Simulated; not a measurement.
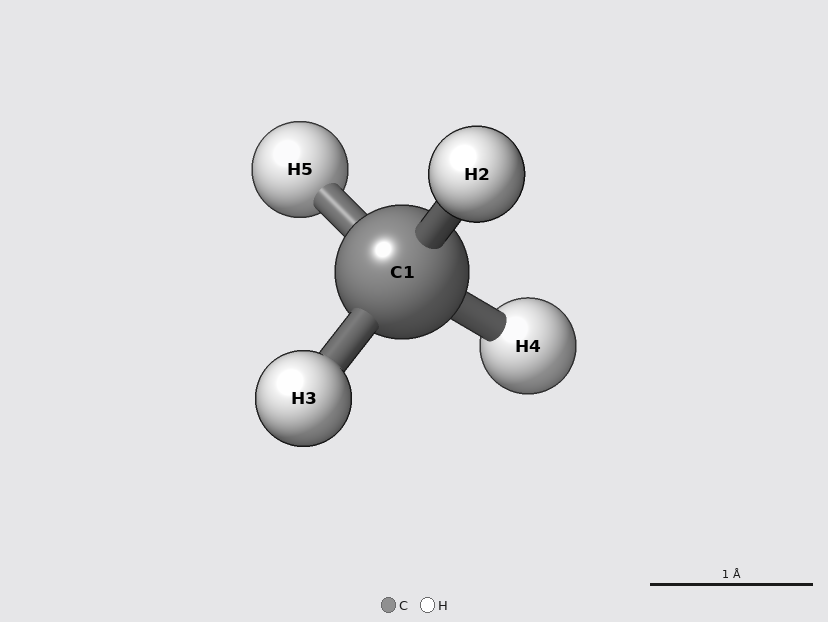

Orthographic view with a scale bar. Computed geometry: PBE0-D4/def2-TZVP optimisation.

Give an XYZ file in the frame of the picture: x to the right, y up, z towards the viewer, origin at the mean of the atomic positions.

```xyz
5
CH4
C    0.00   0.00   0.00
H    0.46   0.60   0.78
H   -0.61  -0.78   0.46
H    0.78  -0.46  -0.61
H   -0.63   0.63  -0.62
```

Cost: the PBE0-D4/def2-TZVP relaxation behind this (5 atoms in its input) needed 0.75 s of wall time on 4 threads of Arm Neoverse V1. The host was shared, and the program was a development build.
